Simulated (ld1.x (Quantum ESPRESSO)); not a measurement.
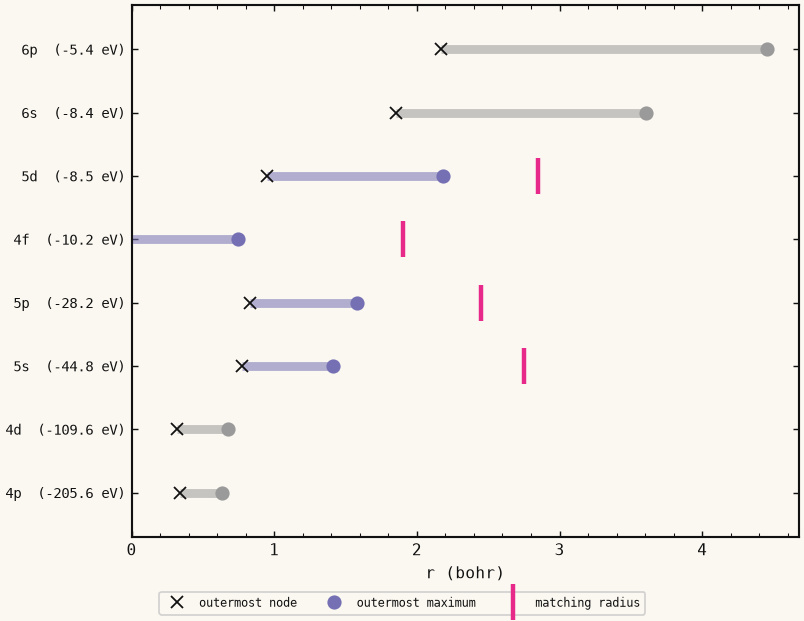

Figure 1. Outer shells of the all-electron reference atom: each bar runs from the outermost node (or the nucleus) to the outermost maximum of u(r); the tick is the radius chosen for the pseudo-wave. Shells without a tick have no pseudo-wave of their own. Levels, nodes and maxima are from ld1.x, scalar-relativistic.

- Radii against the shells: 5s: 2.75 bohr, outside the maximum; 5p: 2.45 bohr, outside the maximum; 4f: 1.90 bohr, outside the maximum; 5d: 2.85 bohr, outside the maximum.

**Pseudopotential generation for La (part 1 of 2)**

- system: lanthanum (La, Z = 57), core [Kr] 4d10, reference valence 4f0 5s2 5p6 5d1 6s1 6p0 (an ion of charge +1), valence charge 11.
- method: TM potential, PBEsol, scalar-relativistic, made with ld1.x (Quantum ESPRESSO) 7.5

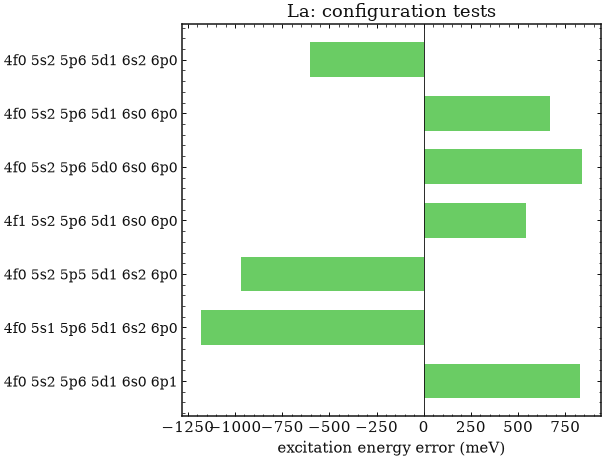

Figure 2. Errors, all-electron minus pseudo, of the energies of valence configurations relative to the unpolarised reference 4f0 5s2 5p6 5d1 6s1 6p0.

- Worst configuration: 4f0 5s1 5p6 5d1 6s2 6p0 (charge +1): the error is -1179 meV on an all-electron energy of +38.05 eV relative to the reference, or 3.1 %. Note that the pseudo-atom misses its own reference levels by up to 0.65 eV.
- Configurations within 10 meV and within 50 meV: 0 and 0 of 7.
- Errors in meV: 4f0 5s2 5p6 5d1 6s2 6p0: -604; 4f0 5s2 5p6 5d1 6s0 6p0: +671; 4f0 5s2 5p6 5d0 6s0 6p0: +837; 4f1 5s2 5p6 5d1 6s0 6p0: +542; 4f0 5s2 5p5 5d1 6s2 6p0: -969; 4f0 5s1 5p6 5d1 6s2 6p0: -1179; 4f0 5s2 5p6 5d1 6s0 6p1: +827.

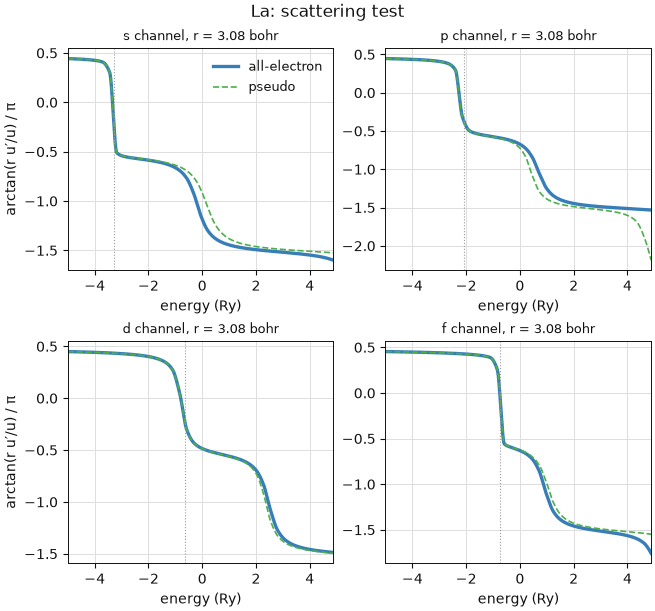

Figure 3. Unwrapped phase arctan(r u′/u) in units of π against energy, all-electron (solid) and pseudo (dashed); the pseudo phase is matched to the all-electron one at the reference energy. Here u = r R(r). A near-vertical step is a level narrower than the spacing of the points behind the curves. The dotted line marks the reference energy of the channel.

- Range over which the phases agree within 0.05 rad: s: up to about -1.2 Ry; p: up to about -0.4 Ry; d: up to about 1.8 Ry; f: up to about 0.3 Ry.
- Ghost states: Going away from the reference energies, the phases part by more than π/2 in: p at about 4.8 Ry (above its reference energy, pseudo phase lower). Such a step is either a state that only one of the two atoms has or an ordinary level shifted in energy. The separate test gives: no ghost state below the valence levels in the s, p, f, d channels. The potential isn't sound: the pseudo-atom misses its own reference levels by up to 0.65 eV.

Input and output of the run follow.

## Input file
```
 &input
   title='La', zed=57., rel=1, dft='PBESOL', iswitch=3,
   config='[Xe] 4f0 5d1 6s1 6p0',
   nld=4, rlderiv=3.10, eminld=-5.0, emaxld=5.0, deld=0.02
 /
 &inputp
   pseudotype=2, tm=.true., lloc=2,
   nlcc=.true.,
   file_pseudopw='La.UPF', file_wfcaegen='ae.wfc', file_wfcncgen='nc.wfc', file_beta='beta', file_chi='chi'
 /
4
5S  1  0   2.00   0.00  2.75  2.75  0.0
5P  2  1   6.00   0.00  2.45  2.45  0.0
4F  4  3   0.00   0.00  1.90  1.90  0.0
5D  3  2   1.00   0.00  2.85  2.85  0.0
 &test
   configts(1)='4f0 5s2 5p6 5d1 6s1 6p0'
 /
```

## Input of the test run
```
 &input
   title='La', zed=57., rel=1, dft='PBESOL', iswitch=2,
   config='[Xe] 4f0 5d1 6s1 6p0'
 /
 &test
   file_pseudo='La.UPF', nconf=8,
   configts(1)='4f0 5s2 5p6 5d1 6s1 6p0',
   configts(2)='4f0 5s2 5p6 5d1 6s2 6p0',
   configts(3)='4f0 5s2 5p6 5d1 6s0 6p0',
   configts(4)='4f0 5s2 5p6 5d0 6s0 6p0',
   configts(5)='4f1 5s2 5p6 5d1 6s0 6p0',
   configts(6)='4f0 5s2 5p5 5d1 6s2 6p0',
   configts(7)='4f0 5s1 5p6 5d1 6s2 6p0',
   configts(8)='4f0 5s2 5p6 5d1 6s0 6p1'
 /
```

Launched with:
```bash
ld1.x < La.in > La.out
```

## Log
```
     Program LD1 v.7.5
     --------------------------- All-electron run ----------------------------

     La
     scalar relativistic calculation

     atomic number is 57.00
     dft =PBESOL   lsd =0 sic =0 latt =0  beta=0.20 tr2=1.0E-14
     Exchange-correlation= PBESOL
                           (   1   4  10   8   0   0   0)
     mesh =1253 r(mesh) = 100.17801 a.u. xmin = -7.00 dx = 0.01250
     1 Ry =  13.60569312 eV, c = 137.03599908

     n l     nl                  e(Ry)          e(Ha)          e(eV)
     1 0     1S 1( 2.00)     -2847.3763     -1423.6881    -38740.5275
     2 0     2S 1( 2.00)      -453.6603      -226.8301     -6172.3622
     2 1     2P 1( 6.00)      -406.6946      -203.3473     -5533.3626
     3 0     3S 1( 2.00)       -97.3571       -48.6785     -1324.6105
     3 1     3P 1( 6.00)       -82.3621       -41.1810     -1120.5934
     4 0     4S 1( 2.00)       -19.9913        -9.9957      -271.9955
     4 1     4P 1( 6.00)       -15.1141        -7.5570      -205.6376
     3 2     3D 1(10.00)       -60.8065       -30.4032      -827.3146
     5 0     5S 1( 2.00)        -3.2917        -1.6458       -44.7854
     5 1     5P 1( 6.00)        -2.0739        -1.0370       -28.2170
     4 2     4D 1(10.00)        -8.0584        -4.0292      -109.6397
     4 3     4F 1( 0.00)        -0.7517        -0.3759       -10.2279
     5 2     5D 1( 1.00)        -0.6269        -0.3134        -8.5288
     6 0     6S 1( 1.00)        -0.6153        -0.3077        -8.3719
     6 1     6P 1( 0.00)        -0.3957        -0.1978        -5.3837

     final scf error:  2.3E-15 reached in  24 iterations

     Etot =  -16979.571367 Ry,   -8489.785684 Ha, -231018.837384 eV

     Ekin =   17959.922409 Ry,    8979.961205 Ha,  244357.192814 eV
     Encl =  -41075.009677 Ry,  -20537.504838 Ha, -558853.976686 eV
     Eh   =    6534.805677 Ry,    3267.402838 Ha,   88910.560658 eV
     Exc  =    -399.289777 Ry,    -199.644888 Ha,   -5432.614171 eV

     normalization and overlap integrals

     s(1S/1S) =  1.000000  <r> =   0.0251  <r2> =    0.0009  r(max) =   0.0161
     s(2S/2S) =  1.000000  <r> =   0.1075  <r2> =    0.0136  r(max) =   0.0914
     s(2P/2P) =  1.000000  <r> =   0.0943  <r2> =    0.0108  r(max) =   0.0729
     s(3S/3S) =  1.000000  <r> =   0.2853  <r2> =    0.0930  r(max) =   0.2610
     s(3P/3P) =  1.000000  <r> =   0.2833  <r2> =    0.0930  r(max) =   0.2546
     s(4S/4S) =  1.000000  <r> =   0.6543  <r2> =    0.4830  r(max) =   0.6108
     s(4P/4P) =  1.000000  <r> =   0.6933  <r2> =    0.5464  r(max) =   0.6341
     s(3D/3D) =  1.000000  <r> =   0.2600  <r2> =    0.0798  r(max) =   0.2111
     s(5S/5S) =  1.000000  <r> =   1.5552  <r2> =    2.7158  r(max) =   1.4112
     s(5P/5P) =  1.000000  <r> =   1.7988  <r2> =    3.6618  r(max) =   1.5792
     s(4D/4D) =  1.000000  <r> =   0.7678  <r2> =    0.6837  r(max) =   0.6750
     s(4F/4F) =  1.000000  <r> =   1.1679  <r2> =    1.8103  r(max) =   0.7460
     s(5D/5D) =  1.000000  <r> =   2.7637  <r2> =    8.9563  r(max) =   2.1857
     s(6S/6S) =  1.000000  <r> =   4.0322  <r2> =   18.2047  r(max) =   3.6037
     s(6P/6P) =  1.000000  <r> =   5.0183  <r2> =   28.2499  r(max) =   4.4569

     ------------------------ End of All-electron run ------------------------

     --------------------- Generating NC pseudopotential ---------------------

      Generating local pot.: lloc=2, matching radius rcloc =   2.8500

      Computing core charge for nlcc:

       r > 1.14 : true rho core
       r < 1.14 : rho core = a sin(br)/r    a=  14.37  b=   2.38

      Integrated core pseudo-charge :   9.69

      Wfc   5S  rcut= 2.737  Using Troullier-Martins method

      Wfc   5P  rcut= 2.477  Using Troullier-Martins method

      Wfc   4F  rcut= 1.881  Using Troullier-Martins method

     ------------------- End of pseudopotential generation -------------------

     --------------------------- All-electron run ----------------------------

     La
     scalar relativistic calculation

     atomic number is 57.00
     dft =PBESOL   lsd =0 sic =0 latt =0  beta=0.20 tr2=1.0E-14
     Exchange-correlation= PBESOL
                           (   1   4  10   8   0   0   0)
     mesh =1253 r(mesh) = 100.17801 a.u. xmin = -7.00 dx = 0.01250
     1 Ry =  13.60569312 eV, c = 137.03599908

     n l     nl                  e(Ry)          e(Ha)          e(eV)
     1 0     1S 1( 2.00)     -2847.3763     -1423.6881    -38740.5275
     2 0     2S 1( 2.00)      -453.6603      -226.8301     -6172.3622
     2 1     2P 1( 6.00)      -406.6946      -203.3473     -5533.3626
     3 0     3S 1( 2.00)       -97.3571       -48.6785     -1324.6105
     3 1     3P 1( 6.00)       -82.3621       -41.1810     -1120.5934
     4 0     4S 1( 2.00)       -19.9913        -9.9957      -271.9955
     4 1     4P 1( 6.00)       -15.1141        -7.5570      -205.6376
     3 2     3D 1(10.00)       -60.8065       -30.4032      -827.3146
     5 0     5S 1( 2.00)        -3.2917        -1.6458       -44.7854
     5 1     5P 1( 6.00)        -2.0739        -1.0370       -28.2170
     4 2     4D 1(10.00)        -8.0584        -4.0292      -109.6397
     4 3     4F 1( 0.00)        -0.7517        -0.3759       -10.2279
     5 2     5D 1( 1.00)        -0.6269        -0.3134        -8.5288
     6 0     6S 1( 1.00)        -0.6153        -0.3077        -8.3719
     6 1     6P 1( 0.00)        -0.3957        -0.1978        -5.3837

     final scf error:  2.3E-15 reached in  24 iterations

     Etot =  -16979.571367 Ry,   -8489.785684 Ha, -231018.837384 eV

     Ekin =   17959.922409 Ry,    8979.961205 Ha,  244357.192814 eV
     Encl =  -41075.009677 Ry,  -20537.504838 Ha, -558853.976686 eV
     Eh   =    6534.805677 Ry,    3267.402838 Ha,   88910.560658 eV
     Exc  =    -399.289777 Ry,    -199.644888 Ha,   -5432.614171 eV

     normalization and overlap integrals

     s(1S/1S) =  1.000000  <r> =   0.0251  <r2> =    0.0009  r(max) =   0.0161
     s(2S/2S) =  1.000000  <r> =   0.1075  <r2> =    0.0136  r(max) =   0.0914
     s(2P/2P) =  1.000000  <r> =   0.0943  <r2> =    0.0108  r(max) =   0.0729
     s(3S/3S) =  1.000000  <r> =   0.2853  <r2> =    0.0930  r(max) =   0.2610
     s(3P/3P) =  1.000000  <r> =   0.2833  <r2> =    0.0930  r(max) =   0.2546
     s(4S/4S) =  1.000000  <r> =   0.6543  <r2> =    0.4830  r(max) =   0.6108
     s(4P/4P) =  1.000000  <r> =   0.6933  <r2> =    0.5464  r(max) =   0.6341
     s(3D/3D) =  1.000000  <r> =   0.2600  <r2> =    0.0798  r(max) =   0.2111
     s(5S/5S) =  1.000000  <r> =   1.5552  <r2> =    2.7158  r(max) =   1.4112
     s(5P/5P) =  1.000000  <r> =   1.7988  <r2> =    3.6618  r(max) =   1.5792
     s(4D/4D) =  1.000000  <r> =   0.7678  <r2> =    0.6837  r(max) =   0.6750
     s(4F/4F) =  1.000000  <r> =   1.1679  <r2> =    1.8103  r(max) =   0.7460
     s(5D/5D) =  1.000000  <r> =   2.7637  <r2> =    8.9563  r(max) =   2.1857
     s(6S/6S) =  1.000000  <r> =   4.0322  <r2> =   18.2047  r(max) =   3.6037
     s(6P/6P) =  1.000000  <r> =   5.0183  <r2> =   28.2499  r(max) =   4.4569

     ------------------------ End of All-electron run ------------------------

     Computing logarithmic derivative in   3.08243
     Computing logarithmic derivative in   3.08243
     Computing the partial wave expansion
     R is outside the sphere for l=    0 j= 0.00
     R is outside the sphere for l=    1 j= 0.00
       no projector for channel:   2
     R is outside the sphere for l=    3 j= 0.00

     ---------------------- Testing the pseudopotential ----------------------

     La
     scalar relativistic calculation

     atomic number is 57.00   valence charge is 11.00
     dft =PBESOL   lsd =0 sic =0 latt =0  beta=0.20 tr2=1.0E-14
     mesh =1253 r(mesh) = 100.17801 xmin = -7.00 dx = 0.01250

     n l     nl             e AE (Ry)        e PS (Ry)    De AE-PS (Ry)
     4 3     4F   1( 0.00)       -0.75174       -0.75174       -0.00000
     1 0     5S   1( 2.00)       -3.29167       -3.29167       -0.00000
     2 1     5P   1( 6.00)       -2.07391       -2.07392        0.00000
     3 2     5D   1( 1.00)       -0.62685       -0.62685        0.00000
     2 0     6S   1( 1.00)       -0.61532       -0.56740       -0.04792  !
     3 1     6P   1( 0.00)       -0.39569       -0.40896        0.01327  !

     eps = 9.8E-15  iter =  9

     Etot =  -16979.571367 Ry,   -8489.785684 Ha, -231018.837384 eV
     Etotps =   -78.023737 Ry,     -39.011868 Ha,   -1061.567016 eV

     Ekin =      14.337030 Ry,       7.168515 Ha,     195.065226 eV
     Encl =    -111.673089 Ry,     -55.836545 Ha,   -1519.389784 eV
     Ehrt =      44.759664 Ry,      22.379832 Ha,     608.986257 eV
     Ecxc =     -24.891992 Ry,     -12.445996 Ha,    -338.672808 eV
     (Ecc =     -14.767203 Ry,      -7.383602 Ha,    -200.918038 eV)
     Epseu=      -0.555349 Ry,      -0.277674 Ha,      -7.555908 eV

     ---------------------- End of pseudopotential test ----------------------
```

## Output of the test run (extracts)
```
     ---------------------- Testing the pseudopotential ----------------------

     La
     scalar relativistic calculation

     atomic number is 57.00   valence charge is 11.00
     dft =PBESOL   lsd =0 sic =0 latt =0  beta=0.20 tr2=1.0E-14
     mesh =1253 r(mesh) = 100.17801 xmin = -7.00 dx = 0.01250

     n l     nl             e AE (Ry)        e PS (Ry)    De AE-PS (Ry)
     4 3     4F   1( 0.00)       -0.75174       -0.75174       -0.00000
     1 0     5S   1( 2.00)       -3.29167       -3.29167       -0.00000
     2 1     5P   1( 6.00)       -2.07391       -2.07392        0.00000
     3 2     5D   1( 1.00)       -0.62685       -0.62685        0.00000
     2 0     6S   1( 1.00)       -0.61532       -0.56740       -0.04792  !
     3 1     6P   1( 0.00)       -0.39569       -0.40896        0.01327  !

     eps = 8.3E-15  iter =  9

     Etot =  -16979.571367 Ry,   -8489.785684 Ha, -231018.837384 eV
     Etotps =   -78.023736 Ry,     -39.011868 Ha,   -1061.567012 eV

     Ekin =      14.337030 Ry,       7.168515 Ha,     195.065231 eV
     Encl =    -111.673089 Ry,     -55.836545 Ha,   -1519.389783 eV
     Ehrt =      44.759664 Ry,      22.379832 Ha,     608.986256 eV
     Ecxc =     -24.891992 Ry,     -12.445996 Ha,    -338.672808 eV
     (Ecc =     -14.767203 Ry,      -7.383602 Ha,    -200.918038 eV)
     Epseu=      -0.555349 Ry,      -0.277674 Ha,      -7.555908 eV

     ---------------------- End of pseudopotential test ----------------------

     ---------------------- Testing the pseudopotential ----------------------

     La
     scalar relativistic calculation

     atomic number is 57.00   valence charge is 11.00
     dft =PBESOL   lsd =0 sic =0 latt =0  beta=0.20 tr2=1.0E-14
     mesh =1253 r(mesh) = 100.17801 xmin = -7.00 dx = 0.01250

     n l     nl             e AE (Ry)        e PS (Ry)    De AE-PS (Ry)
     4 3     4F   1( 0.00)       -0.32255       -0.34291        0.02035  !
     1 0     5S   1( 2.00)       -2.86261       -2.88253        0.01992  !
     2 1     5P   1( 6.00)       -1.64630       -1.66601        0.01971  !
     3 2     5D   1( 1.00)       -0.22803       -0.23860        0.01057  !
     2 0     6S   1( 2.00)       -0.27231       -0.23294       -0.03937  !
     3 1     6P   1( 0.00)       -0.09838       -0.10062        0.00225

     eps = 2.8E-15  iter = 12

     Etot =  -16980.012292 Ry,   -8490.006146 Ha, -231024.836475 eV
     Etotps =   -78.420304 Ry,     -39.210152 Ha,   -1066.962591 eV
     dEtot_ae =      -0.440925 Ry
     dEtot_ps =      -0.396568 Ry,   Delta E=      -0.044357 Ry

     Ekin =      14.422513 Ry,       7.211257 Ha,     196.228287 eV
     Encl =    -116.098706 Ry,     -58.049353 Ha,   -1579.603360 eV
     Ehrt =      48.973212 Ry,      24.486606 Ha,     666.314490 eV
     Ecxc =     -25.193792 Ry,     -12.596896 Ha,    -342.778997 eV
     (Ecc =     -14.767203 Ry,      -7.383602 Ha,    -200.918038 eV)
     Epseu=      -0.523532 Ry,      -0.261766 Ha,      -7.123011 eV

     ---------------------- End of pseudopotential test ----------------------

     ---------------------- Testing the pseudopotential ----------------------

     La
     scalar relativistic calculation

     atomic number is 57.00   valence charge is 11.00
     dft =PBESOL   lsd =0 sic =0 latt =0  beta=0.20 tr2=1.0E-14
     mesh =1253 r(mesh) = 100.17801 xmin = -7.00 dx = 0.01250

     n l     nl             e AE (Ry)        e PS (Ry)    De AE-PS (Ry)
     4 3     4F   1( 0.00)       -1.25042       -1.22340       -0.02702  !
     1 0     5S   1( 2.00)       -3.78919       -3.76355       -0.02564  !
     2 1     5P   1( 6.00)       -2.56689       -2.54281       -0.02409  !
     3 2     5D   1( 1.00)       -1.07754       -1.06642       -0.01112  !
     2 0     6S   1( 0.00)       -0.98395       -0.93103       -0.05293  !
     3 1     6P   1( 0.00)       -0.71909       -0.75426        0.03518  !

     eps = 1.5E-15  iter = 12

     Etot =  -16978.774095 Ry,   -8489.387047 Ha, -231007.989938 eV
     Etotps =   -77.275755 Ry,     -38.637878 Ha,   -1051.390214 eV
     dEtot_ae =       0.797273 Ry
     dEtot_ps =       0.747981 Ry,   Delta E=       0.049292 Ry

     Ekin =      14.140631 Ry,       7.070315 Ha,     192.393082 eV
     Encl =    -106.567387 Ry,     -53.283693 Ha,   -1449.923159 eV
     Ehrt =      40.331183 Ry,      20.165591 Ha,     548.733699 eV
     Ecxc =     -24.565124 Ry,     -12.282562 Ha,    -334.225539 eV
     (Ecc =     -14.767203 Ry,      -7.383602 Ha,    -200.918038 eV)
     Epseu=      -0.615058 Ry,      -0.307529 Ha,      -8.368297 eV

     ---------------------- End of pseudopotential test ----------------------

     ---------------------- Testing the pseudopotential ----------------------

     La
     scalar relativistic calculation

     atomic number is 57.00   valence charge is 11.00
     dft =PBESOL   lsd =0 sic =0 latt =0  beta=0.20 tr2=1.0E-14
     mesh =1253 r(mesh) = 100.17801 xmin = -7.00 dx = 0.01250

     n l     nl             e AE (Ry)        e PS (Ry)    De AE-PS (Ry)
     4 3     4F   1( 0.00)       -2.01115       -1.96579       -0.04537  !
     1 0     5S   1( 2.00)       -4.53587       -4.49968       -0.03619  !
     2 1     5P   1( 6.00)       -3.29014       -3.25921       -0.03093  !
     3 2     5D   1( 0.00)       -1.71322       -1.69970       -0.01352  !
     2 0     6S   1( 0.00)       -1.48184       -1.41292       -0.06892  !
     3 1     6P   1( 0.00)       -1.15491       -1.22793        0.07302  !

     eps = 9.3E-15  iter = 13

     Etot =  -16977.384399 Ry,   -8488.692199 Ha, -230989.082163 eV
     Etotps =   -75.898273 Ry,     -37.949137 Ha,   -1032.648614 eV
     dEtot_ae =       2.186968 Ry
     dEtot_ps =       2.125463 Ry,   Delta E=       0.061505 Ry

     Ekin =      12.834581 Ry,       6.417291 Ha,     174.623371 eV
     Encl =     -98.257834 Ry,     -49.128917 Ha,   -1336.865938 eV
     Ehrt =      34.070043 Ry,      17.035022 Ha,     463.546554 eV
     Ecxc =     -23.939613 Ry,     -11.969807 Ha,    -325.715032 eV
     (Ecc =     -14.767203 Ry,      -7.383602 Ha,    -200.918038 eV)
     Epseu=      -0.605450 Ry,      -0.302725 Ha,      -8.237569 eV

     ---------------------- End of pseudopotential test ----------------------
```

(Continued in part 2.) Outcome of the run: generated; the pseudo-atom misses its reference levels by up to 0.65 eV (6s, which has no pseudo-wave of its own).

Time and hardware: the run behind this took 3.7 s of wall time on one thread (processor not recorded).
